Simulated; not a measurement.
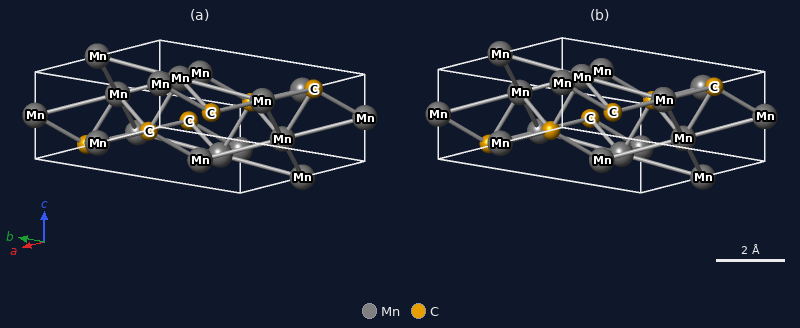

The structure of crystalline Mn2C (a generated structure, set up in Imma) (coarse preliminary run) before (left) and after (right) a relaxation, at one scale.

The picture is a ball-and-stick view of the conventional cell (2 times the calculation's cell), seen from a free direction. Lengths and directions refer to the drawn axes.

Level of theory: DFT PBE, scalar-relativistic, plane waves, PAW. Settings: plane-wave cutoff 420 eV; k-point mesh 8 × 8 × 8; occupations gaussian; smearing width 0.1 eV; collinear spin; cell and atoms relaxed; force threshold 0.04 eV/Å; at most 70 steps.

Describe what moved and what it gained.

Answer. After 4 accepted moves (7 points after the start) the energy has fallen by 4.3 meV per atom. The largest force component goes from 0.027 to 0.0089 eV/Å. Pressure: 1.19 GPa at the start and 0.15 GPa at the end. The line search rejected the trial steps at points 2, 4 of the run. At 1 point the geometry stayed and the basis and grid were re-selected for the new cell (energy shift of 0.2 meV per atom at most each time). The largest moves relative to the cell, 0.006 Å, are those of C atoms. Mn stays in place. The volume changes by +1.2 %, with a 5.918 → 5.878 Å (−0.7 %), b 7.867 → 7.778 Å (−1.1 %), c 2.648 → 2.729 Å (+3.1 %). Among the contacts that change: Mn–Mn 2.648 → 2.729 Å, C–Mn 1.960 → 1.982 Å, C–Mn 2.012 → 2.029 Å, Mn–Mn 2.549 → 2.531 Å. Bond angles that change, for instance: Mn–C–Mn 98.1° → 95.7°, Mn–C–Mn 83.6° → 85.7°. The space group stays Imma (No. 74).

The PBE cell relaxation behind this (6 atoms in its input) took 4.6 min on one thread of Intel Xeon Platinum 8488C (Sapphire Rapids), with a peak memory of 0.72 GiB. Command: `dft run input.yaml --threads 1 --pin off --max-ram 2560MiB --backend cpu --events-out ev --progress --plain --runs-dir out`. The host was shared with other jobs. The program was a development build.
